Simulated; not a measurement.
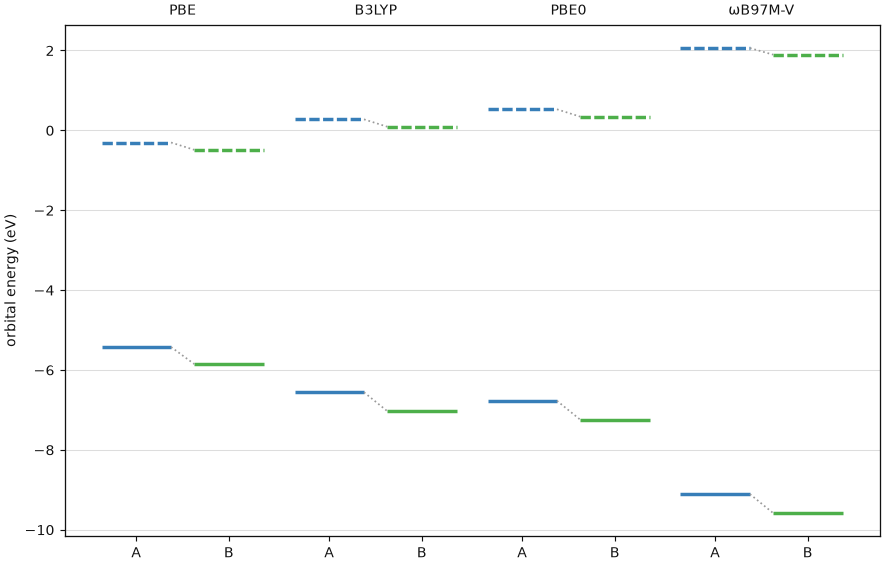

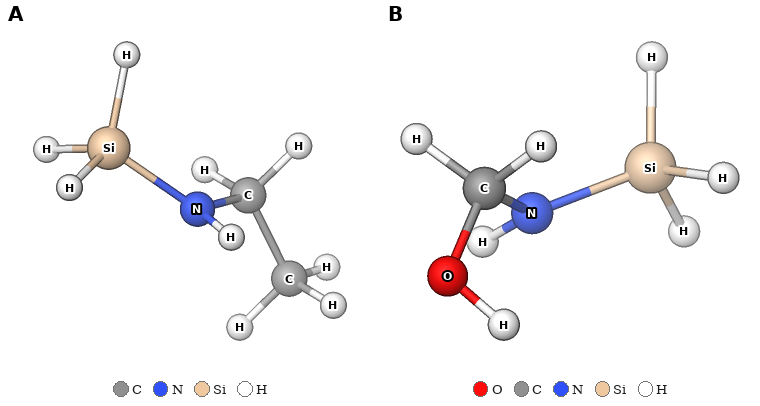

One change: A, C₂H₉NSi (SMILES CCN[SiH3]), becomes B, CH₇NOSi (SMILES OCN[SiH3]). CH₃ on C is replaced by OH. HOMO (solid) and LUMO (dashed) computed in def2-TZVPP at PBE0-D4/def2-TZVP geometries, both minima by their frequencies, gas phase. Empty levels above zero depend strongly on the basis.

**What does the change do to HOMO and LUMO?**

PBE: the HOMO falls by 0.43 eV, the LUMO falls by 0.18 eV, and the separation goes from 5.12 to 5.36 eV. B3LYP: the HOMO falls by 0.47 eV, the LUMO falls by 0.18 eV, and the separation goes from 6.83 to 7.12 eV. PBE0: the HOMO falls by 0.47 eV, the LUMO falls by 0.18 eV, and the separation goes from 7.30 to 7.59 eV. ωB97M-V: the HOMO falls by 0.47 eV, the LUMO falls by 0.17 eV, and the separation goes from 11.17 to 11.48 eV.

**Do the functionals agree on the effect?**

They agree on the direction for both levels; the HOMO shift lies between −0.47 and −0.43 eV and the LUMO shift between −0.18 and −0.17 eV, while the separations themselves differ by up to 6.1 eV between functionals.

Known limits of this run: one conformer of each flexible molecule.
